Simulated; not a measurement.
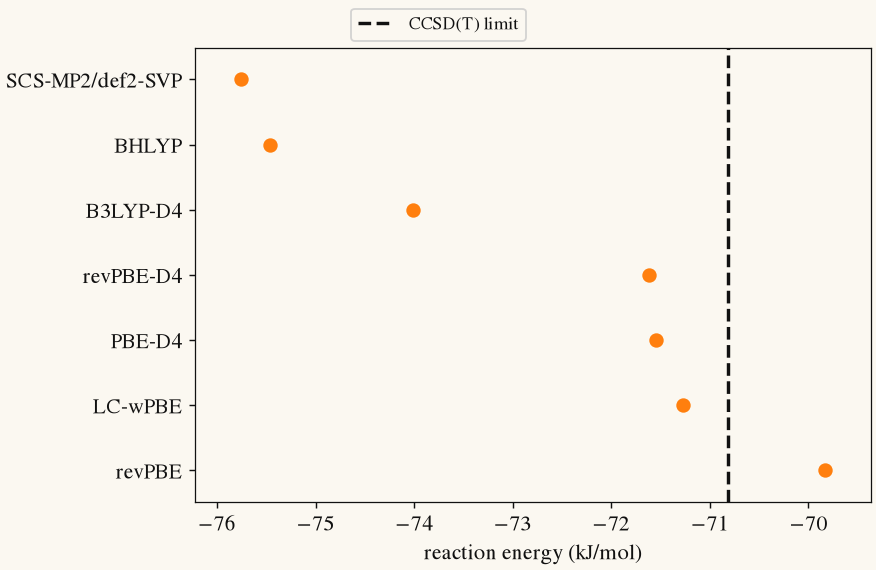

Electronic reaction energy of CH₉GeNSi ([SiH3]N[CH2][GeH3]) + SiH₃SOF (O[SiH](F)S) → GeSiH₅SOF (O[SiH](F)[S][GeH3]) + CH₇NSi (CN[SiH3]) (SMILES in brackets) at several levels (functionals in def2-TZVPP unless a basis is named), isolated molecules at PBE0-D4 triple-zeta geometries, minima by their frequencies, no zero-point or thermal terms. The line is frozen-core CCSD(T) at the basis limit (MP2 extrapolated from triple and quadruple zeta, plus CCSD(T) less MP2 in a smaller set). No dispersion term is added to BHLYP, LC-wPBE and revPBE. The distance of SCS-MP2/def2-SVP to the limit includes basis error.

**What do zero-point energy and temperature add?**

Zero-point change 8.2 kJ/mol; at 298.15 K and 1 bar the CCSD(T) limit plus thermal terms gives an enthalpy of reaction of −62.2 and a free energy of −62.2 kJ/mol (harmonic PBE0-D4 modes, ideal gas).

**Give the values.**

```csv
level,kJ/mol,less CCSD(T) limit
SCS-MP2/def2-SVP,−75.8,−4.9
BHLYP,−75.5,−4.6
B3LYP-D4,−74.0,−3.2
revPBE-D4,−71.6,−0.8
PBE-D4,−71.6,−0.7
LC-wPBE,−71.3,−0.5
revPBE,−69.8,1.0
CCSD(T) limit,−70.8,0.0
```

Note: no scalar relativity up to krypton; outer-core shells are correlated without core-valence functions, which makes the correlated values less sure; one conformer of each flexible molecule.
